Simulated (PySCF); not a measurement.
## NMR shielding calculation of C₅H₃F₃O

C₅H₃F₃O, SMILES O=CC#CCC(F)(F)F, computed with GIAO PBE0/pcSseg-1 NMR shielding, non-relativistic, gas phase (PySCF 2.14.0).

The geometry comes from this level: GFN2-xTB. It belongs to a series of runs on one base structure; here: PBE0/pcSseg-1; level_shift 0.1. Figures and captions count atoms from 1; the log counts them from 0 in places.

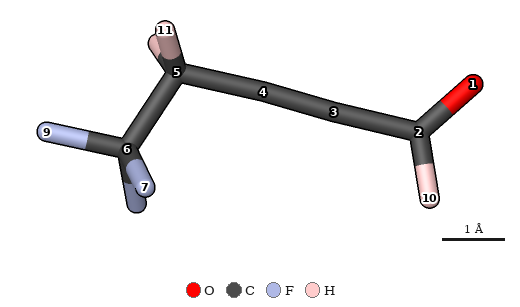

Figure 1. The structure as given in the input (stick view, seen at a tilt; atoms are numbered from 1 in the order of the input).

**Results in brief**

| quantity | value |
| --- | --- |
| outcome | converged |
| total energy | −566.381443 hartree |
| HOMO | −8.20 eV |
| LUMO | −2.15 eV |
| dipole moment | 1.98 D |
| isotropic shielding, O | −410.1 ppm |
| isotropic shielding, C | 7.0 to 157.2 ppm |
| isotropic shielding, F | 249.6 to 251.3 ppm |
| isotropic shielding, H | 22.2 to 28.4 ppm |
| hardware | 1 CPU thread, shared host |
| wall time | 32 s |
| peak memory | 0.91 GiB |

**Remarks**

Settings chosen away from the usual ones: PBE0/pcSseg-1; level_shift 0.1.

**The input**
```
{"job": {"kind": "nmr", "xc": "PBE0", "basis": "pcSseg-1", "pop": false, "scf": {"level_shift": 0.1}}, "charge": 0, "multiplicity": 1}
O      3.886590     0.018723     0.027119
C      2.879119    -0.606850     0.208563
C      1.551924    -0.096020     0.051423
C      0.458886     0.385996    -0.098166
C     -0.888222     0.886100    -0.254048
C     -1.908491    -0.201999     0.060773
F     -1.801958    -0.653473     1.315990
F     -1.788956    -1.262575    -0.746421
F     -3.162129     0.253307    -0.081711
H      2.885646    -1.668415     0.523346
H     -1.061229     1.724575     0.426443
H     -1.049981     1.219944    -1.282820
```

The first line tells a small driver script what to run in PySCF; the rest is the geometry in Å.

Launch command:
```bash
OMP_NUM_THREADS=1 python <driver script> task.json out
```

**Output**
```
final grid: 118176 points
cycle   1  E = -566.1001722932  dE =  1.712e+00  |g| = 1.216e+00  |ddm| = 3.487e+00
cycle   2  E = -565.7830270158  dE =  3.171e-01  |g| = 1.867e+00  |ddm| = 2.966e+00
cycle   3  E = -566.3711860744  dE = -5.882e-01  |g| = 2.279e-01  |ddm| = 1.809e+00
cycle   4  E = -566.3803602713  dE = -9.174e-03  |g| = 7.595e-02  |ddm| = 2.031e-01
cycle   5  E = -566.3813460819  dE = -9.858e-04  |g| = 2.083e-02  |ddm| = 8.085e-02
cycle   6  E = -566.3814266639  dE = -8.058e-05  |g| = 8.563e-03  |ddm| = 1.993e-02
cycle   7  E = -566.3814406052  dE = -1.394e-05  |g| = 3.238e-03  |ddm| = 7.927e-03
cycle   8  E = -566.3814425795  dE = -1.974e-06  |g| = 6.798e-04  |ddm| = 4.064e-03
cycle   9  E = -566.3814426825  dE = -1.030e-07  |g| = 1.264e-04  |ddm| = 1.198e-03
cycle  10  E = -566.3814426874  dE = -4.960e-09  |g| = 5.130e-05  |ddm| = 2.244e-04
cycle  11  E = -566.3814426881  dE = -7.079e-10  |g| = 2.084e-05  |ddm| = 7.235e-05
level shift removed, Fock matrix diagonalised once more
converged SCF energy = -566.3814426881

GIAO shielding tensors (ppm)
atom      isotropic    diamagn.    paramagn.     s11        s22        s33       span
  0 O     -410.133     396.609    -806.742  -1123.753   -513.460    406.814   1530.567
  1 C        6.952     249.952    -243.000    -88.233      5.770    103.318    191.552
  2 C       96.440     259.732    -163.292      4.369     15.931    269.019    264.650
  3 C       93.310     262.710    -169.400     26.049     36.713    217.168    191.120
  4 C      157.171     253.008     -95.837    142.667    151.168    177.677     35.011
  5 C       53.522     242.410    -188.887     52.517     53.750     54.300      1.783
  6 F      251.315     475.232    -223.917    169.218    248.219    336.508    167.290
  7 F      251.316     475.296    -223.979    169.235    248.219    336.495    167.260
  8 F      249.579     469.197    -219.618    165.677    243.758    339.302    173.624
  9 H       22.231      27.584      -5.353     19.441     21.118     26.134      6.693
 10 H       28.427      28.277       0.150     23.927     27.731     33.623      9.695
 11 H       28.427      28.320       0.107     23.925     27.734     33.622      9.697
```

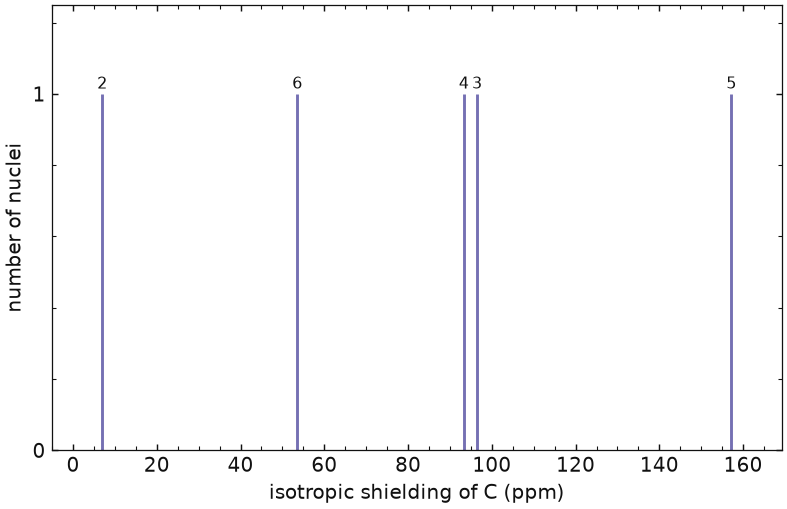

Figure 2. Isotropic shieldings of the carbon nuclei in this fixed geometry, labelled by atom number; shielding grows to the right, so chemical shift grows to the left. The least shielded is C2 (7.0 ppm), the most shielded C5 (157.2 ppm).

Hardware used: one thread of Arm Neoverse N1. The machine was shared with other jobs.
